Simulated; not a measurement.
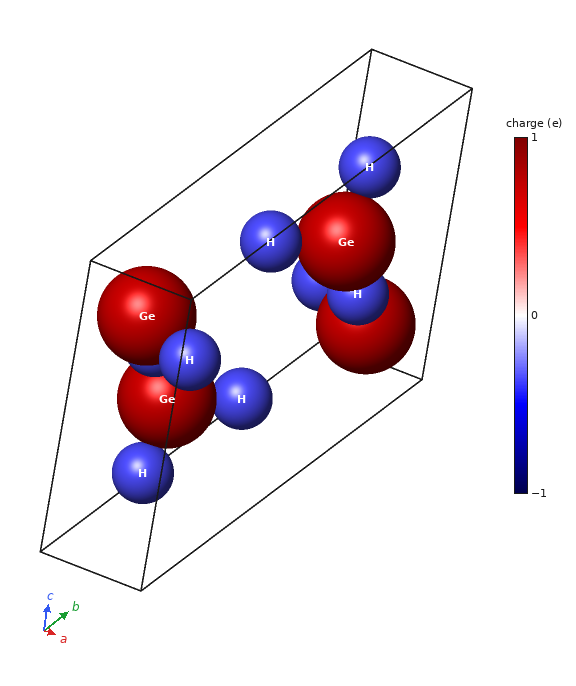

Spheres-only representation of a periodic structure, projected slightly off an axis. The box is the simulation cell; atoms on or close to its faces, edges and corners are drawn wherever they repeat. The atoms of this GeH$_{2}$ cell are coloured by their Bader charge.

Theory: DFT, PAW plane waves, r2SCAN. Numerical settings: E_cut = 500 eV, a 7×7×8 grid in reciprocal space, Fermi-Dirac smearing of 0.1 eV, no spin polarisation. The pressure of the cell is 114 GPa.

### Give the charges by element.

Most positive: Ge; most negative: H. Charges: about Ge +0.7 e; H -0.3 e.

Provenance: a generated cell, made by putting these elements into a known structure type (the compound may or may not exist in this form); not relaxed. It was the input of a calculation with the program.

At this level of theory the cell isn't at rest (compressed, at 114 GPa and forces up to 22.3 eV/Å), so its distances can differ from those at equilibrium, the more so the softer the solid.

Timing: the run behind this (12 atoms in its input) needed 3.6 min of wall time on one thread (processor not recorded). The program was a development build.
